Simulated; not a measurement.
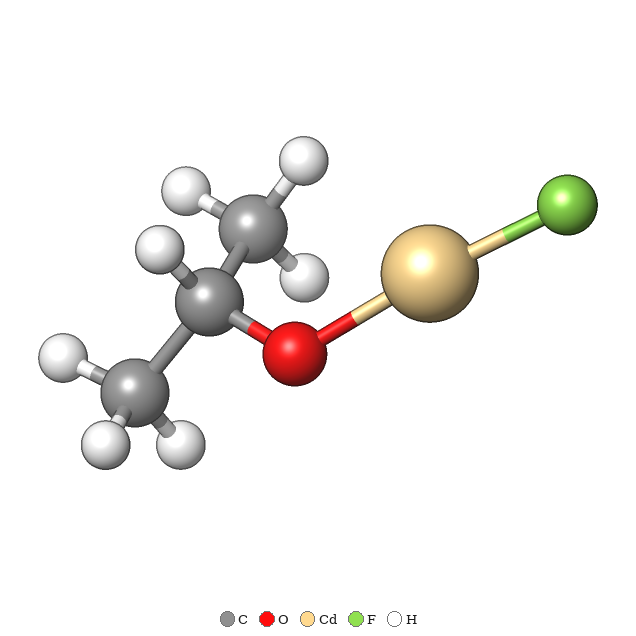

The structure as it stands in the input.

Input:

```yaml
crystal:
  periodic: [false, false, false]
  atoms:
    - {symbol: C, position_ang: [-0.776055, -0.305345, 0.860509]}
    - {symbol: C, position_ang: [0.504113, 0.030069, 0.115147]}
    - {symbol: C, position_ang: [1.252438, -1.226778, -0.290110]}
    - {symbol: O, position_ang: [0.264584, 0.765984, -1.060678]}
    - {symbol: Cd, position_ang: [-1.053275, 2.213420, -1.093618]}
    - {symbol: F, position_ang: [-2.318673, 3.661306, -1.277266]}
    - {symbol: H, position_ang: [-0.580430, -0.904131, 1.753679]}
    - {symbol: H, position_ang: [-1.454711, -0.866495, 0.211385]}
    - {symbol: H, position_ang: [-1.287721, 0.607414, 1.194698]}
    - {symbol: H, position_ang: [1.151542, 0.611269, 0.792688]}
    - {symbol: H, position_ang: [0.625810, -1.843630, -0.939383]}
    - {symbol: H, position_ang: [1.535149, -1.814794, 0.586851]}
    - {symbol: H, position_ang: [2.157528, -0.962989, -0.838902]}
basis:
  gaussian: {orbitals: def2-SVP}
hamiltonian: {xc: {name: BLYP}, dispersion: d3bjatm}
md: {timestep: 0.5 fs, n_steps: 50, ensemble: nvt_langevin, temperature: 700, initial_velocities: maxwell_boltzmann, friction: 0.01, seed: 321}
```

Command:

```sh
dft run in.yaml --threads 4 --pin off --events-out ev --progress --plain --max-ram 11315MiB
```

Output (its end):

```
mean field -12543.15795275 eV, -460.9525527056 hartree, gradient 1.3e-5 eV, S^2 0.000000; 0 other end points of the search recorded, 0 dependent functions left out
the calculation of the forces begins
reference -12543.15832779 eV, -460.9525664880 hartree; 31, 31 occupied and 105, 105 virtual orbitals, 1479 factors
1479 factors; their error is unknown
mean field -12543.15795275 eV, -460.9525527056 hartree, gradient 2.2e-5 eV, S^2 0.000000; 1 other end points of the search recorded, 0 dependent functions left out
the calculation of the forces begins
reference -12543.15832779 eV, -460.9525664880 hartree; 31, 31 occupied and 105, 105 virtual orbitals, 1479 factors
md step    50: t =    25.00 fs  T =   305.2 K  F+E_penalty+E_count = -12543.72127831 eV  E_kin = 0.512858 eV  (33 SCF iters)
Total energy: -12543.72165335 eV, -460.9732683207 hartree
Atom 0 at    -0.724448    -0.376906     1.016492 Å, force     1.046510    -0.279118     0.172930 eV/Å
Atom 1 at     0.510634    -0.010664     0.119240 Å, force     1.520410     0.178844     0.381190 eV/Å
Atom 2 at     1.309396    -1.304789    -0.266269 Å, force    -0.006234    -0.651391     1.149642 eV/Å
Atom 3 at     0.361532     0.778657    -1.123956 Å, force    -0.597834    -0.900441     1.228609 eV/Å
Atom 4 at    -1.034323     2.213593    -1.100213 Å, force    -0.530332     0.459930     0.028276 eV/Å
Atom 5 at    -2.441260     3.620558    -1.131318 Å, force     0.525999    -0.487962    -0.020767 eV/Å
Atom 6 at    -0.505258    -0.700174     2.099628 Å, force     0.169643     0.212299    -1.350134 eV/Å
Atom 7 at    -1.376637    -1.081144     0.543238 Å, force    -0.442780    -1.541234    -0.593407 eV/Å
Atom 8 at    -1.421329     0.420082     1.098838 Å, force    -0.749915     1.967011     0.334948 eV/Å
Atom 9 at     1.167913     0.574592     0.817722 Å, force    -0.022233     0.068335    -0.271504 eV/Å
Atom 10 at     0.626223    -1.875676    -0.969669 Å, force     0.730031    -0.018313     0.548054 eV/Å
Atom 11 at     1.532243    -1.893522     0.745941 Å, force    -0.598086     0.701151    -1.823332 eV/Å
Atom 12 at     2.336141    -1.161275    -0.739214 Å, force    -1.045180     0.290888     0.215497 eV/Å
Dipole moment:     0.187806    -0.314263     0.239073 e Å
```

Self-consistency was reached.

Time and hardware: the run behind this (13 atoms in its input) needed 62 s on 4 threads of Intel Xeon Platinum 8488C. The host was shared, so the time is rough. The program was a development build.
